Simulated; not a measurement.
**Molecular dynamics of HfSiNH5Cl2F (part 1 of 3)**

HfSiNH5Cl2F, multiplicity 2, computed with UKS PBE/def2-SVP.

It belongs to a series of runs on one base structure; here: dynamics from the highest image of the converged band. Figures and captions count atoms from 1; the log counts them from 0 in places.

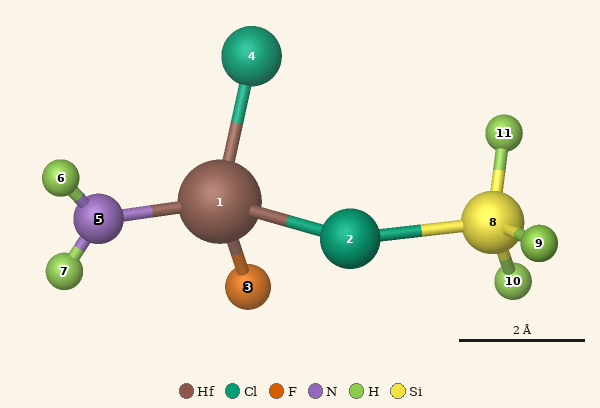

Fig. 1: The starting structure (ball-and-stick view, seen at a tilt; atoms are numbered from 1 in the order of the input). Sticks mark near contacts. Bond lengths as drawn: Cl–Hf 2.39 to 2.63 Å, Cl–Si 2.33 Å, F–Hf 1.92 Å, Hf–N 2.02 Å, H–N 1.03 Å and H–Si 1.50 Å.

### Input
```yaml
crystal:
  periodic: [false, false, false]
  atoms:
    - { symbol: Hf, position_ang: [-0.257706, -0.383139, 0.444752] }
    - { symbol: Cl, position_ang: [-0.540657, -0.995877, 2.983428] }
    - { symbol: F, position_ang: [1.650613, -0.590984, 0.562135] }
    - { symbol: Cl, position_ang: [-1.584338, 1.594058, 0.634109] }
    - { symbol: "N", position_ang: [-0.864913, -1.471896, -1.144566] }
    - { symbol: H, position_ang: [-1.786406, -1.438065, -1.597215] }
    - { symbol: H, position_ang: [-0.294884, -2.17576, -1.630201] }
    - { symbol: Si, position_ang: [0.091282, 0.146192, 4.917263] }
    - { symbol: H, position_ang: [-0.479681, -0.571216, 6.103468] }
    - { symbol: H, position_ang: [1.588557, 0.138252, 4.925866] }
    - { symbol: H, position_ang: [-0.463967, 1.529034, 4.773662] }
magnetization:
  spin_polarized: true
  initial_magnetization: 1
basis:
  gaussian: { orbitals: def2-SVP }
hamiltonian:
  xc: pbe
md:
  timestep: 0.5
  n_steps: 200
  ensemble: nve
  temperature: 300.0
  initial_velocities: maxwell_boltzmann
  seed: 4938
```

Launch command:
```bash
dft run input.yaml --threads 4 --pin off --max-ram 5120MiB --backend cpu --events-out ev --progress --plain --runs-dir out
```

### The program's output
```
Engine: dft, x86_64-unknown-linux-gnu
Functional definition: PBE
  parameter kappa = 0.804
  parameter beta = 0.06672455060314922
  exchange = pbe_x(kappa = kappa, mu = beta*pi^2/3)
  correlation = pbe_c(beta = beta)
1510 factors; their error is unknown
mean field evaluation 1: about -38480.4737 eV, gradient 5.3e1 eV
mean field evaluation 2: about -38388.2960 eV, gradient 1.4e2 eV
mean field evaluation 4: about -38490.9085 eV, gradient 1.5e1 eV
mean field evaluation 8: about -38491.7335 eV, gradient 3.6e-1 eV
mean field evaluation 16: about -38491.6094 eV, gradient 1.4e-3 eV
mean field -38491.60936918 eV, -1414.5405537674 hartree, gradient 2.1e-5 eV, S^2 0.753285; 1 other end points of the search recorded, 0 dependent functions left out
the calculation of the forces begins
reference -38491.60944546 eV, -1414.5405565707 hartree; 41, 40 occupied and 98, 99 virtual orbitals, 1510 factors
md step     0: t =     0.00 fs  T =   300.0 K  F+E_penalty+E_count = -38491.60936918 eV  E_kin = 0.349002 eV  conserved = -38491.26036718 eV  (49 SCF iters)
these checks for a lower state are left out or cut short: starts, cluster_reference, orbital_swaps, neighbouring_geometries, increment
1510 factors; their error is unknown
mean field evaluation 32: about -38491.6055 eV, gradient 6.7e-4 eV
mean field -38491.60554913 eV, -1414.5404133833 hartree, gradient 2.0e-5 eV, S^2 0.753296; 0 other end points of the search recorded, 0 dependent functions left out
the calculation of the forces begins
reference -38491.60562533 eV, -1414.5404161836 hartree; 41, 40 occupied and 98, 99 virtual orbitals, 1510 factors
md step     1: t =     0.50 fs  T =   296.8 K  F+E_penalty+E_count = -38491.60554913 eV  E_kin = 0.345241 eV  conserved = -38491.26030796 eV  (35 SCF iters)
[... from here on the SCF iterations and repeated set-up lines of each step are left out, up to the last step ...]
md step     2: t =     1.00 fs  T =   287.9 K  F+E_penalty+E_count = -38491.59511378 eV  E_kin = 0.334933 eV  conserved = -38491.26018078 eV  (35 SCF iters)
md step     3: t =     1.50 fs  T =   275.1 K  F+E_penalty+E_count = -38491.58001269 eV  E_kin = 0.319992 eV  conserved = -38491.26002072 eV  (36 SCF iters)
md step     4: t =     2.00 fs  T =   260.4 K  F+E_penalty+E_count = -38491.56273956 eV  E_kin = 0.302877 eV  conserved = -38491.25986261 eV  (35 SCF iters)
md step     5: t =     2.50 fs  T =   245.9 K  F+E_penalty+E_count = -38491.54577580 eV  E_kin = 0.286041 eV  conserved = -38491.25973511 eV  (36 SCF iters)
md step     6: t =     3.00 fs  T =   233.4 K  F+E_penalty+E_count = -38491.53113550 eV  E_kin = 0.271481 eV  conserved = -38491.25965464 eV  (35 SCF iters)
md step     7: t =     3.50 fs  T =   223.9 K  F+E_penalty+E_count = -38491.52009559 eV  E_kin = 0.260471 eV  conserved = -38491.25962478 eV  (36 SCF iters)
md step     8: t =     4.00 fs  T =   217.9 K  F+E_penalty+E_count = -38491.51313287 eV  E_kin = 0.253495 eV  conserved = -38491.25963750 eV  (36 SCF iters)
md step     9: t =     4.50 fs  T =   215.2 K  F+E_penalty+E_count = -38491.51004638 eV  E_kin = 0.250369 eV  conserved = -38491.25967705 eV  (36 SCF iters)
md step    10: t =     5.00 fs  T =   215.3 K  F+E_penalty+E_count = -38491.51020162 eV  E_kin = 0.250475 eV  conserved = -38491.25972666 eV  (36 SCF iters)
md step    11: t =     5.50 fs  T =   217.5 K  F+E_penalty+E_count = -38491.51279787 eV  E_kin = 0.253023 eV  conserved = -38491.25977438 eV  (35 SCF iters)
md step    12: t =     6.00 fs  T =   221.1 K  F+E_penalty+E_count = -38491.51705555 eV  E_kin = 0.257237 eV  conserved = -38491.25981867 eV  (35 SCF iters)
md step    13: t =     6.50 fs  T =   225.5 K  F+E_penalty+E_count = -38491.52224590 eV  E_kin = 0.262378 eV  conserved = -38491.25986807 eV  (36 SCF iters)
md step    14: t =     7.00 fs  T =   230.1 K  F+E_penalty+E_count = -38491.52756749 eV  E_kin = 0.267633 eV  conserved = -38491.25993466 eV  (35 SCF iters)
md step    15: t =     7.50 fs  T =   233.8 K  F+E_penalty+E_count = -38491.53197337 eV  E_kin = 0.271949 eV  conserved = -38491.26002445 eV  (35 SCF iters)
md step    16: t =     8.00 fs  T =   235.5 K  F+E_penalty+E_count = -38491.53410809 eV  E_kin = 0.273984 eV  conserved = -38491.26012435 eV  (35 SCF iters)
md step    17: t =     8.50 fs  T =   234.1 K  F+E_penalty+E_count = -38491.53250298 eV  E_kin = 0.272298 eV  conserved = -38491.26020527 eV  (35 SCF iters)
md step    18: t =     9.00 fs  T =   228.5 K  F+E_penalty+E_count = -38491.52602396 eV  E_kin = 0.265793 eV  conserved = -38491.26023053 eV  (35 SCF iters)
md step    19: t =     9.50 fs  T =   218.6 K  F+E_penalty+E_count = -38491.51442408 eV  E_kin = 0.254252 eV  conserved = -38491.26017256 eV  (35 SCF iters)
md step    20: t =    10.00 fs  T =   205.2 K  F+E_penalty+E_count = -38491.49874714 eV  E_kin = 0.238718 eV  conserved = -38491.26002874 eV  (35 SCF iters)
md step    21: t =    10.50 fs  T =   190.4 K  F+E_penalty+E_count = -38491.48135085 eV  E_kin = 0.221524 eV  conserved = -38491.25982724 eV  (35 SCF iters)
md step    22: t =    11.00 fs  T =   176.9 K  F+E_penalty+E_count = -38491.46545638 eV  E_kin = 0.205835 eV  conserved = -38491.25962147 eV  (35 SCF iters)
md step    23: t =    11.50 fs  T =   167.5 K  F+E_penalty+E_count = -38491.45431789 eV  E_kin = 0.194845 eV  conserved = -38491.25947277 eV  (35 SCF iters)
md step    24: t =    12.00 fs  T =   164.1 K  F+E_penalty+E_count = -38491.45027610 eV  E_kin = 0.190848 eV  conserved = -38491.25942846 eV  (36 SCF iters)
md step    25: t =    12.50 fs  T =   167.2 K  F+E_penalty+E_count = -38491.45402973 eV  E_kin = 0.194526 eV  conserved = -38491.25950415 eV  (35 SCF iters)
md step    26: t =    13.00 fs  T =   176.0 K  F+E_penalty+E_count = -38491.46439286 eV  E_kin = 0.204715 eV  conserved = -38491.25967826 eV  (35 SCF iters)
md step    27: t =    13.50 fs  T =   188.0 K  F+E_penalty+E_count = -38491.47862322 eV  E_kin = 0.218723 eV  conserved = -38491.25989992 eV  (49 SCF iters)
md step    28: t =    14.00 fs  T =   200.4 K  F+E_penalty+E_count = -38491.49319872 eV  E_kin = 0.233090 eV  conserved = -38491.26010913 eV  (35 SCF iters)
md step    29: t =    14.50 fs  T =   210.2 K  F+E_penalty+E_count = -38491.50476390 eV  E_kin = 0.244511 eV  conserved = -38491.26025290 eV  (35 SCF iters)
md step    30: t =    15.00 fs  T =   215.5 K  F+E_penalty+E_count = -38491.51095904 eV  E_kin = 0.250658 eV  conserved = -38491.26030122 eV  (35 SCF iters)
md step    31: t =    15.50 fs  T =   215.5 K  F+E_penalty+E_count = -38491.51090066 eV  E_kin = 0.250648 eV  conserved = -38491.26025314 eV  (35 SCF iters)
md step    32: t =    16.00 fs  T =   210.7 K  F+E_penalty+E_count = -38491.50521410 eV  E_kin = 0.245080 eV  conserved = -38491.26013452 eV  (36 SCF iters)
md step    33: t =    16.50 fs  T =   202.6 K  F+E_penalty+E_count = -38491.49565236 eV  E_kin = 0.235666 eV  conserved = -38491.25998623 eV  (36 SCF iters)
md step    34: t =    17.00 fs  T =   193.1 K  F+E_penalty+E_count = -38491.48446356 eV  E_kin = 0.224614 eV  conserved = -38491.25984949 eV  (35 SCF iters)
md step    35: t =    17.50 fs  T =   183.9 K  F+E_penalty+E_count = -38491.47374173 eV  E_kin = 0.213988 eV  conserved = -38491.25975368 eV  (36 SCF iters)
md step    36: t =    18.00 fs  T =   176.5 K  F+E_penalty+E_count = -38491.46497868 eV  E_kin = 0.205273 eV  conserved = -38491.25970566 eV  (35 SCF iters)
md step    37: t =    18.50 fs  T =   171.3 K  F+E_penalty+E_count = -38491.45894220 eV  E_kin = 0.199248 eV  conserved = -38491.25969396 eV  (35 SCF iters)
md step    38: t =    19.00 fs  T =   168.6 K  F+E_penalty+E_count = -38491.45583454 eV  E_kin = 0.196134 eV  conserved = -38491.25970015 eV  (34 SCF iters)
md step    39: t =    19.50 fs  T =   168.4 K  F+E_penalty+E_count = -38491.45557131 eV  E_kin = 0.195862 eV  conserved = -38491.25970937 eV  (35 SCF iters)
md step    40: t =    20.00 fs  T =   170.4 K  F+E_penalty+E_count = -38491.45800665 eV  E_kin = 0.198289 eV  conserved = -38491.25971771 eV  (35 SCF iters)
md step    41: t =    20.50 fs  T =   174.7 K  F+E_penalty+E_count = -38491.46299618 eV  E_kin = 0.203264 eV  conserved = -38491.25973222 eV  (34 SCF iters)
md step    42: t =    21.00 fs  T =   181.0 K  F+E_penalty+E_count = -38491.47029516 eV  E_kin = 0.210530 eV  conserved = -38491.25976508 eV  (34 SCF iters)
md step    43: t =    21.50 fs  T =   188.7 K  F+E_penalty+E_count = -38491.47937130 eV  E_kin = 0.219544 eV  conserved = -38491.25982749 eV  (35 SCF iters)
md step    44: t =    22.00 fs  T =   197.1 K  F+E_penalty+E_count = -38491.48923797 eV  E_kin = 0.229315 eV  conserved = -38491.25992308 eV  (36 SCF iters)
md step    45: t =    22.50 fs  T =   204.9 K  F+E_penalty+E_count = -38491.49840802 eV  E_kin = 0.238364 eV  conserved = -38491.26004383 eV  (35 SCF iters)
md step    46: t =    23.00 fs  T =   210.5 K  F+E_penalty+E_count = -38491.50503119 eV  E_kin = 0.244863 eV  conserved = -38491.26016809 eV  (35 SCF iters)
md step    47: t =    23.50 fs  T =   212.3 K  F+E_penalty+E_count = -38491.50723302 eV  E_kin = 0.246969 eV  conserved = -38491.26026420 eV  (35 SCF iters)
md step    48: t =    24.00 fs  T =   209.1 K  F+E_penalty+E_count = -38491.50360823 eV  E_kin = 0.243309 eV  conserved = -38491.26029886 eV  (35 SCF iters)
md step    49: t =    24.50 fs  T =   200.7 K  F+E_penalty+E_count = -38491.49374789 eV  E_kin = 0.233503 eV  conserved = -38491.26024512 eV  (35 SCF iters)
md step    50: t =    25.00 fs  T =   187.9 K  F+E_penalty+E_count = -38491.47863245 eV  E_kin = 0.218534 eV  conserved = -38491.26009814 eV  (35 SCF iters)
md step    51: t =    25.50 fs  T =   172.6 K  F+E_penalty+E_count = -38491.46068306 eV  E_kin = 0.200800 eV  conserved = -38491.25988296 eV  (35 SCF iters)
md step    52: t =    26.00 fs  T =   157.9 K  F+E_penalty+E_count = -38491.44334529 eV  E_kin = 0.183691 eV  conserved = -38491.25965419 eV  (35 SCF iters)
md step    53: t =    26.50 fs  T =   146.8 K  F+E_penalty+E_count = -38491.43023383 eV  E_kin = 0.170754 eV  conserved = -38491.25947951 eV  (35 SCF iters)
md step    54: t =    27.00 fs  T =   141.6 K  F+E_penalty+E_count = -38491.42408813 eV  E_kin = 0.164674 eV  conserved = -38491.25941441 eV  (34 SCF iters)
md step    55: t =    27.50 fs  T =   143.1 K  F+E_penalty+E_count = -38491.42592747 eV  E_kin = 0.166449 eV  conserved = -38491.25947801 eV  (34 SCF iters)
md step    56: t =    28.00 fs  T =   150.5 K  F+E_penalty+E_count = -38491.43476018 eV  E_kin = 0.175115 eV  conserved = -38491.25964534 eV  (39 SCF iters)
md step    57: t =    28.50 fs  T =   161.7 K  F+E_penalty+E_count = -38491.44796514 eV  E_kin = 0.188106 eV  conserved = -38491.25985912 eV  (34 SCF iters)
md step    58: t =    29.00 fs  T =   173.7 K  F+E_penalty+E_count = -38491.46216612 eV  E_kin = 0.202112 eV  conserved = -38491.26005448 eV  (34 SCF iters)
md step    59: t =    29.50 fs  T =   184.0 K  F+E_penalty+E_count = -38491.47422847 eV  E_kin = 0.214044 eV  conserved = -38491.26018430 eV  (34 SCF iters)
md step    60: t =    30.00 fs  T =   190.6 K  F+E_penalty+E_count = -38491.48200959 eV  E_kin = 0.221780 eV  conserved = -38491.26022914 eV  (34 SCF iters)
md step    61: t =    30.50 fs  T =   193.0 K  F+E_penalty+E_count = -38491.48467544 eV  E_kin = 0.224478 eV  conserved = -38491.26019756 eV  (34 SCF iters)
md step    62: t =    31.00 fs  T =   191.2 K  F+E_penalty+E_count = -38491.48258713 eV  E_kin = 0.222471 eV  conserved = -38491.26011658 eV  (34 SCF iters)
md step    63: t =    31.50 fs  T =   186.4 K  F+E_penalty+E_count = -38491.47690487 eV  E_kin = 0.216888 eV  conserved = -38491.26001644 eV  (34 SCF iters)
md step    64: t =    32.00 fs  T =   179.8 K  F+E_penalty+E_count = -38491.46911126 eV  E_kin = 0.209188 eV  conserved = -38491.25992333 eV  (35 SCF iters)
md step    65: t =    32.50 fs  T =   172.6 K  F+E_penalty+E_count = -38491.46060691 eV  E_kin = 0.200754 eV  conserved = -38491.25985249 eV  (35 SCF iters)
md step    66: t =    33.00 fs  T =   165.6 K  F+E_penalty+E_count = -38491.45247922 eV  E_kin = 0.192673 eV  conserved = -38491.25980614 eV  (36 SCF iters)
md step    67: t =    33.50 fs  T =   159.6 K  F+E_penalty+E_count = -38491.44546555 eV  E_kin = 0.185690 eV  conserved = -38491.25977520 eV  (35 SCF iters)
md step    68: t =    34.00 fs  T =   155.0 K  F+E_penalty+E_count = -38491.44007011 eV  E_kin = 0.180321 eV  conserved = -38491.25974892 eV  (35 SCF iters)
md step    69: t =    34.50 fs  T =   152.2 K  F+E_penalty+E_count = -38491.43672853 eV  E_kin = 0.177009 eV  conserved = -38491.25971998 eV  (36 SCF iters)
md step    70: t =    35.00 fs  T =   151.5 K  F+E_penalty+E_count = -38491.43591137 eV  E_kin = 0.176220 eV  conserved = -38491.25969131 eV  (37 SCF iters)
md step    71: t =    35.50 fs  T =   153.3 K  F+E_penalty+E_count = -38491.43807052 eV  E_kin = 0.178393 eV  conserved = -38491.25967733 eV  (37 SCF iters)
md step    72: t =    36.00 fs  T =   157.9 K  F+E_penalty+E_count = -38491.44341447 eV  E_kin = 0.183717 eV  conserved = -38491.25969782 eV  (35 SCF iters)
md step    73: t =    36.50 fs  T =   164.9 K  F+E_penalty+E_count = -38491.45160570 eV  E_kin = 0.191838 eV  conserved = -38491.25976750 eV  (35 SCF iters)
md step    74: t =    37.00 fs  T =   173.3 K  F+E_penalty+E_count = -38491.46154589 eV  E_kin = 0.201661 eV  conserved = -38491.25988478 eV  (35 SCF iters)
md step    75: t =    37.50 fs  T =   181.7 K  F+E_penalty+E_count = -38491.47140981 eV  E_kin = 0.211380 eV  conserved = -38491.26002997 eV  (35 SCF iters)
md step    76: t =    38.00 fs  T =   188.1 K  F+E_penalty+E_count = -38491.47897053 eV  E_kin = 0.218804 eV  conserved = -38491.26016638 eV  (35 SCF iters)
md step    77: t =    38.50 fs  T =   190.7 K  F+E_penalty+E_count = -38491.48214728 eV  E_kin = 0.221889 eV  conserved = -38491.26025832 eV  (35 SCF iters)
md step    78: t =    39.00 fs  T =   188.5 K  F+E_penalty+E_count = -38491.47957803 eV  E_kin = 0.219300 eV  conserved = -38491.26027824 eV  (35 SCF iters)
md step    79: t =    39.50 fs  T =   181.2 K  F+E_penalty+E_count = -38491.47105207 eV  E_kin = 0.210838 eV  conserved = -38491.26021449 eV  (38 SCF iters)
md step    80: t =    40.00 fs  T =   169.9 K  F+E_penalty+E_count = -38491.45767669 eV  E_kin = 0.197601 eV  conserved = -38491.26007550 eV  (35 SCF iters)
md step    81: t =    40.50 fs  T =   156.3 K  F+E_penalty+E_count = -38491.44172615 eV  E_kin = 0.181837 eV  conserved = -38491.25988947 eV  (35 SCF iters)
md step    82: t =    41.00 fs  T =   143.1 K  F+E_penalty+E_count = -38491.42618534 eV  E_kin = 0.166486 eV  conserved = -38491.25969939 eV  (35 SCF iters)
md step    83: t =    41.50 fs  T =   132.8 K  F+E_penalty+E_count = -38491.41406715 eV  E_kin = 0.154513 eV  conserved = -38491.25955389 eV  (35 SCF iters)
md step    84: t =    42.00 fs  T =   127.4 K  F+E_penalty+E_count = -38491.40765555 eV  E_kin = 0.148162 eV  conserved = -38491.25949319 eV  (35 SCF iters)
md step    85: t =    42.50 fs  T =   127.5 K  F+E_penalty+E_count = -38491.40789329 eV  E_kin = 0.148359 eV  conserved = -38491.25953404 eV  (35 SCF iters)
md step    86: t =    43.00 fs  T =   132.8 K  F+E_penalty+E_count = -38491.41413504 eV  E_kin = 0.154473 eV  conserved = -38491.25966174 eV  (35 SCF iters)
md step    87: t =    43.50 fs  T =   141.4 K  F+E_penalty+E_count = -38491.42438057 eV  E_kin = 0.164547 eV  conserved = -38491.25983375 eV  (35 SCF iters)
md step    88: t =    44.00 fs  T =   151.2 K  F+E_penalty+E_count = -38491.43592029 eV  E_kin = 0.175922 eV  conserved = -38491.25999864 eV  (35 SCF iters)
md step    89: t =    44.50 fs  T =   159.9 K  F+E_penalty+E_count = -38491.44613509 eV  E_kin = 0.186022 eV  conserved = -38491.26011345 eV  (35 SCF iters)
md step    90: t =    45.00 fs  T =   165.9 K  F+E_penalty+E_count = -38491.45315004 eV  E_kin = 0.192990 eV  conserved = -38491.26016050 eV  (35 SCF iters)
md step    91: t =    45.50 fs  T =   168.5 K  F+E_penalty+E_count = -38491.45611496 eV  E_kin = 0.195967 eV  conserved = -38491.26014837 eV  (35 SCF iters)
md step    92: t =    46.00 fs  T =   167.6 K  F+E_penalty+E_count = -38491.45509161 eV  E_kin = 0.194991 eV  conserved = -38491.26010058 eV  (35 SCF iters)
md step    93: t =    46.50 fs  T =   163.9 K  F+E_penalty+E_count = -38491.45071085 eV  E_kin = 0.190670 eV  conserved = -38491.26004099 eV  (35 SCF iters)
md step    94: t =    47.00 fs  T =   158.0 K  F+E_penalty+E_count = -38491.44382797 eV  E_kin = 0.183848 eV  conserved = -38491.25998024 eV  (35 SCF iters)
md step    95: t =    47.50 fs  T =   150.8 K  F+E_penalty+E_count = -38491.43534812 eV  E_kin = 0.175430 eV  conserved = -38491.25991793 eV  (35 SCF iters)
md step    96: t =    48.00 fs  T =   143.0 K  F+E_penalty+E_count = -38491.42622793 eV  E_kin = 0.166378 eV  conserved = -38491.25984951 eV  (35 SCF iters)
md step    97: t =    48.50 fs  T =   135.6 K  F+E_penalty+E_count = -38491.41754952 eV  E_kin = 0.157778 eV  conserved = -38491.25977171 eV  (35 SCF iters)
md step    98: t =    49.00 fs  T =   129.7 K  F+E_penalty+E_count = -38491.41054576 eV  E_kin = 0.150854 eV  conserved = -38491.25969146 eV  (34 SCF iters)
md step    99: t =    49.50 fs  T =   126.2 K  F+E_penalty+E_count = -38491.40648946 eV  E_kin = 0.146866 eV  conserved = -38491.25962297 eV  (34 SCF iters)
md step   100: t =    50.00 fs  T =   126.3 K  F+E_penalty+E_count = -38491.40646691 eV  E_kin = 0.146883 eV  conserved = -38491.25958352 eV  (34 SCF iters)
md step   101: t =    50.50 fs  T =   130.2 K  F+E_penalty+E_count = -38491.41110375 eV  E_kin = 0.151516 eV  conserved = -38491.25958748 eV  (64 SCF iters)
md step   102: t =    51.00 fs  T =   138.1 K  F+E_penalty+E_count = -38491.42033453 eV  E_kin = 0.160692 eV  conserved = -38491.25964209 eV  (34 SCF iters)
md step   103: t =    51.50 fs  T =   149.2 K  F+E_penalty+E_count = -38491.43328995 eV  E_kin = 0.173545 eV  conserved = -38491.25974452 eV  (34 SCF iters)
md step   104: t =    52.00 fs  T =   162.0 K  F+E_penalty+E_count = -38491.44834806 eV  E_kin = 0.188467 eV  conserved = -38491.25988097 eV  (34 SCF iters)
md step   105: t =    52.50 fs  T =   174.8 K  F+E_penalty+E_count = -38491.46336150 eV  E_kin = 0.203333 eV  conserved = -38491.26002857 eV  (35 SCF iters)
```

Timing: a run of the PBE/def2-SVP dynamics calculation behind this (11 atoms in its input) needed 16 min of wall time on 4 threads of Intel Xeon Platinum 8259CL (Skylake/Cascade Lake), with a peak memory of 0.33 GiB. The host was shared with other jobs. The program was a development build.
